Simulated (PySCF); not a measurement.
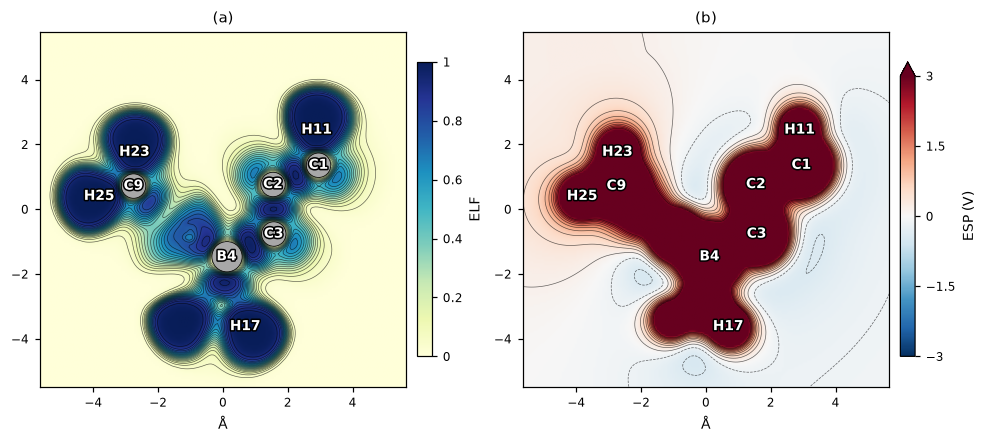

Figure. C₇H₁₆BN (SMILES CCCB(C)N=C(C)C). (a) ELF; (b) electrostatic potential on the plane of atoms C2, C3 and B4. Grey discs cover the atomic cores in the ELF map.

Geometry: GFN2-xTB.

Computed with PBE0/pcSseg-1, SCF density, gas phase, non-relativistic (PySCF 2.14.0).

```yaml
atoms:
  - { symbol: C, position_ang: [-3.0841, 1.2032, -0.9734] }
  - { symbol: C, position_ang: [-1.7063, 0.6014, -0.7189] }
  - { symbol: C, position_ang: [-1.6374, -0.1300, 0.6219] }
  - { symbol: B, position_ang: [-0.2193, -0.7997, 0.9578] }
  - { symbol: C, position_ang: [-0.1298, -1.9821, 2.0262] }
  - { symbol: N, position_ang: [0.8900, -0.3582, 0.3427] }
  - { symbol: C, position_ang: [1.8993, 0.0703, -0.2451] }
  - { symbol: C, position_ang: [2.7214, 1.2019, 0.3066] }
  - { symbol: C, position_ang: [2.3700, -0.5077, -1.5506] }
  - { symbol: H, position_ang: [-3.3289, 1.9348, -0.2056] }
  - { symbol: H, position_ang: [-3.1185, 1.6985, -1.9420] }
  - { symbol: H, position_ang: [-3.8466, 0.4267, -0.9591] }
  - { symbol: H, position_ang: [-0.9550, 1.3945, -0.7382] }
  - { symbol: H, position_ang: [-1.4640, -0.0973, -1.5232] }
  - { symbol: H, position_ang: [-1.8820, 0.5810, 1.4165] }
  - { symbol: H, position_ang: [-2.4212, -0.8905, 0.6471] }
  - { symbol: H, position_ang: [-0.6539, -1.7218, 2.9429] }
  - { symbol: H, position_ang: [-0.6054, -2.8799, 1.6358] }
  - { symbol: H, position_ang: [0.8933, -2.2405, 2.2869] }
  - { symbol: H, position_ang: [3.7496, 0.8777, 0.4590] }
  - { symbol: H, position_ang: [2.3092, 1.5436, 1.2519] }
  - { symbol: H, position_ang: [2.7326, 2.0304, -0.4000] }
  - { symbol: H, position_ang: [2.3517, 0.2620, -2.3206] }
  - { symbol: H, position_ang: [1.7298, -1.3313, -1.8539] }
  - { symbol: H, position_ang: [3.3944, -0.8628, -1.4556] }
```

Q: Read the bonding off the picture.

A:
- The plane passes through C, B and H nuclei.
- C–C (1.52 Å): the ELF peaks at about 0.95 between the atoms (a shared electron pair).
- C–B (1.60 Å): the ELF peaks at about 1 between the atoms (a covalent bond).
- C–H (1.09 Å): the ELF climbs to about 1 towards the hydrogen, as it does in any bond to H; an ordinary covalent bond to hydrogen.
- Outside the dense part of the molecule the potential is most negative (−0.5 V) near N6, which lies off the plane.

The PBE0/pcSseg-1 NMR shielding run behind this (25 atoms in its input) took 2 min of wall time on one thread of Arm Neoverse N1, with a peak memory of 1.1 GiB. The host was shared, so the time is rough.
